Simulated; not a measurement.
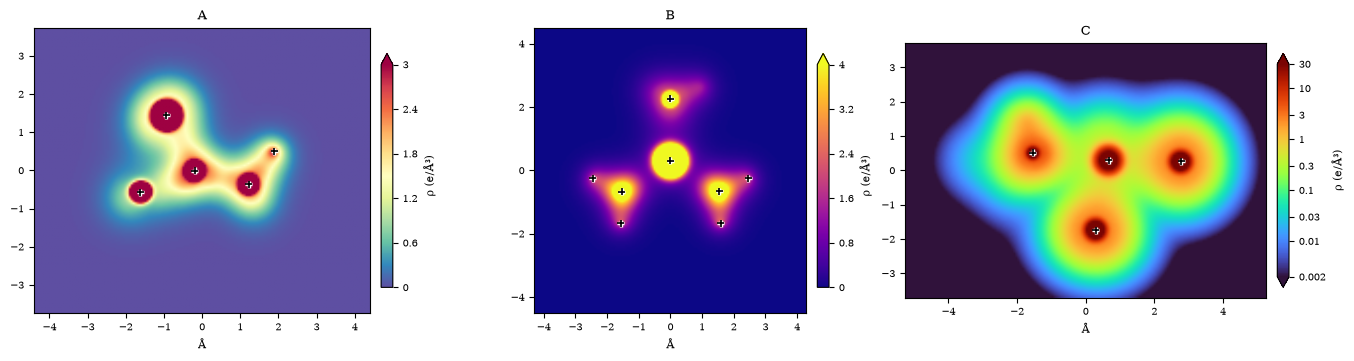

The electron density of 3 systems, each on a plane through atoms (crosses mark nuclei in the plane).

Level of theory: RKS PBE0-D4/def2-TZVPP.

System 1: Cl$_{2}$H$_{2}$Si···CH$_{5}$N, the plane of atoms Cl3, Si1 and Cl4. The reactant side of a reaction path; geometry: PBE0-D4/def2-TZVP.

```xyz
12

Si   -1.2517    0.8953   -0.1280
H    -0.7825    1.9922    0.7452
Cl   -0.5039    0.9344   -2.0681
Cl   -3.1999    1.6351   -0.4888
H    -1.6392   -0.4343    0.3880
H     1.4366    0.7578    0.0295
N     0.7585    0.1127    0.4219
C     1.0491   -1.2579    0.0044
H     0.8175    0.1984    1.4317
H     1.0144   -1.3066   -1.0833
H     0.2759   -1.9181    0.3992
H     2.0253   -1.6090    0.3482
```

System 2: CH$_{7}$GaN$_{2}$, the plane of atoms N2, Ga1 and N3. The reactant side of a reaction path; geometry: PBE0-D4/def2-TZVP.

```csv
atom,x (Å),y (Å),z (Å)
Ga,0.0995,-0.0540,-0.1438
N,1.8060,-0.6618,0.0627
N,-0.5129,0.0200,-1.8584
H,-0.0075,-0.3322,-2.6527
C,-1.0018,0.4834,1.3821
H,2.4355,-0.8302,-0.7029
H,2.2974,-0.6157,0.9382
H,-1.4721,0.2130,-2.0876
H,-2.0510,0.5797,1.0994
H,-0.6662,1.4460,1.7743
H,-0.9268,-0.2482,2.1889
```

System 3: C$_{2}$H$_{5}$BS, the plane of atoms B1, S4 and C2. Geometry: PBE0-D4/def2-TZVP.

```tsv
atom	x (Å)	y (Å)	z (Å)
B	-0.2917	1.2916	-1.0339
C	-0.0880	-0.0069	-0.2506
C	0.0563	-0.5767	1.0907
S	-0.0810	-0.7130	-1.7206
H	-1.4032	1.7125	-1.1813
H	0.6615	1.9682	-1.2942
H	0.1898	-1.6588	1.0894
H	0.9045	-0.0933	1.5879
H	-0.8248	-0.3067	1.6834
```

Q: Match each panel to its system.

A: Panel A is system 3, C$_{2}$H$_{5}$BS: the plane holds B, C, S and H. C–C (1.46 Å): ρ at the midpoint is about 1.9 e/Å³. Panel B is system 2, CH$_{7}$GaN$_{2}$: the plane holds Ga, N, H and C. Ga–N (1.82 Å): ρ at the midpoint is about 0.91 e/Å³. Panel C is system 1, Cl$_{2}$H$_{2}$Si···CH$_{5}$N: the plane holds Si, Cl and N. Si1···N7 (2.23 Å): the density falls to about 0.34 e/Å³ on the way.

Run times: 3 timed runs behind this (PBE0-D4/def2-TZVPP; inputs of 9 to 12 atoms) needed 2.3 to 4.9 s of wall time each, on 2 to 8 threads of Arm Neoverse V2 or Intel Xeon Platinum 8259CL. Launch command of the longest: `dft run in.yaml --threads 2 --pin off --events-out ev --progress --plain --max-ram 4352MiB`. The hosts were shared with other jobs. The program was a development build.
